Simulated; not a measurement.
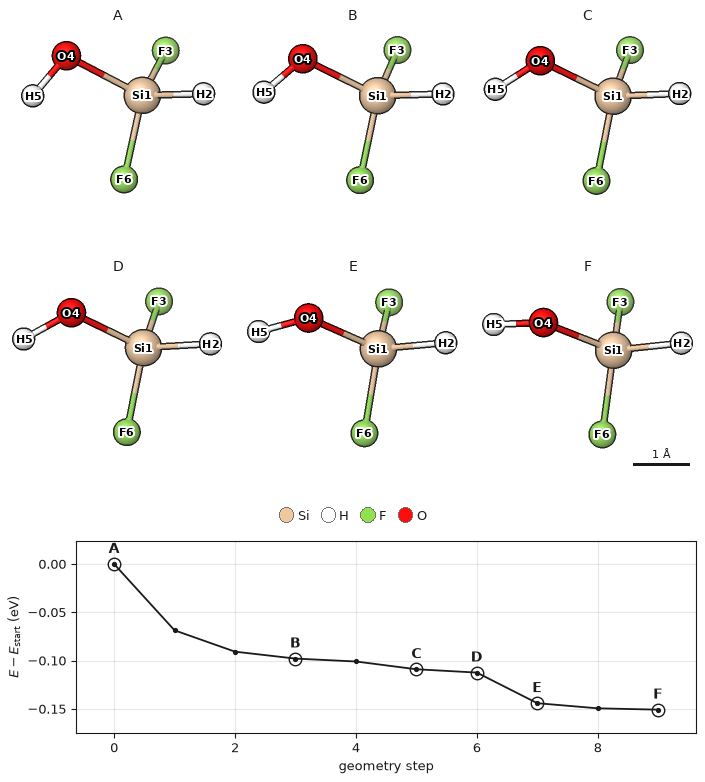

Frames of a relaxation of SiH$_{2}$OF$_{2}$, marked on the history of the run. A ball-and-stick model, seen at a tilt.

The run prepares the start of a later molecular dynamics calculation, from a guessed geometry.

All numbers below come from RKS r2SCAN/6-31G* in the program. Settings: no spin polarisation; force threshold 0.02 eV/Å; at most 40 steps.

**Describe the path.**

H5 moves most after the best rigid fit: 0.60 Å. By element the largest moves are H 0.60 Å, O 0.45 Å, F 0.28 Å, Si 0.12 Å. Some distances before and after: Si1–O4 1.679 → 1.632 Å, O4–H5 1.010 → 0.967 Å, Si1–F3 1.590 → 1.598 Å, Si1–H2 1.460 → 1.467 Å. Bond angles that change, for instance: Si1–O4–H5 109.5° → 118.7°, F3–Si1–F6 109.5° → 105.4°. Among other motions, groups turn about Si1–O4 by about 80°. After 9 geometry steps the energy has fallen by 0.151 eV. The largest force component goes from 1.7 to 0.013 eV/Å. Cost: 14 s on 2 threads of Intel(R) Xeon(R) Platinum 8259CL CPU @ 2.50GHz (Skylake/Cascade Lake) (shared host), peak memory 0.16 GiB. From step 0 to 3: H5 moves most (0.12 Å), energy −0.098 eV. From step 3 to 5: H5 moves most (0.12 Å), energy −0.011 eV. From step 5 to 6: H5 moves most (0.05 Å), energy −0.003 eV. From step 6 to 7: H5 moves most (0.20 Å), energy −0.032 eV. From step 7 to 9: H5 moves most (0.14 Å), energy −0.007 eV.
